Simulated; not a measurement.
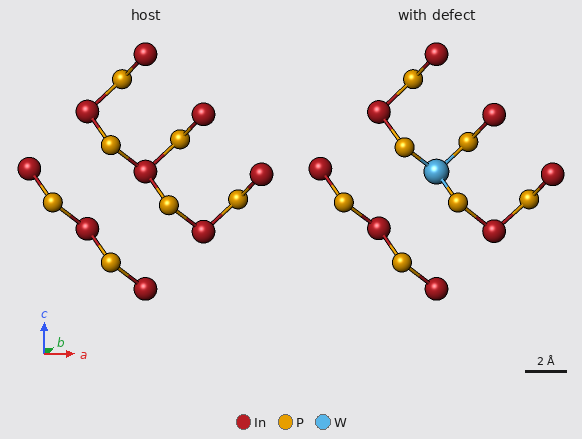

Left: perfect InP. Right: the same region with one point defect, after relaxing the atoms in a supercell of 128 sites. A ball-and-stick model of the atoms within 6.0 Å of one point, in a slice 3.4 Å thick across the line of sight, seen slightly off an axis.

The calculation used DFT, PBEsol, PAW, plane waves. Settings: plane-wave cutoff 420 eV; k-point mesh 1 × 1 × 1; mesh shifted by (0.25, 0.25, 0.25); collinear spin. Fermi-Dirac smearing of 0.01 eV. The axes drawn are those of the host's conventional cell.

Question: Which defect is it?

Answer: An indium atom is replaced by tungsten.

The charge state of the cell is 0.

Question: How does the lattice respond?

Answer: In the host the In atom has 4 P at 2.55 Å; the W atom ends with 4 P at 2.34 Å. Of the host's atoms, a phosphorus atom moves furthest from its site, by 0.21 Å. The cell's net moment is 1.00 μB.

The PBEsol relaxation behind this (128 atoms in its input) took 22 s of wall time on one NVIDIA GB200 GPU, with 8 threads of Arm Neoverse V2. The machine was shared, so the time is rough. The program was a development build.
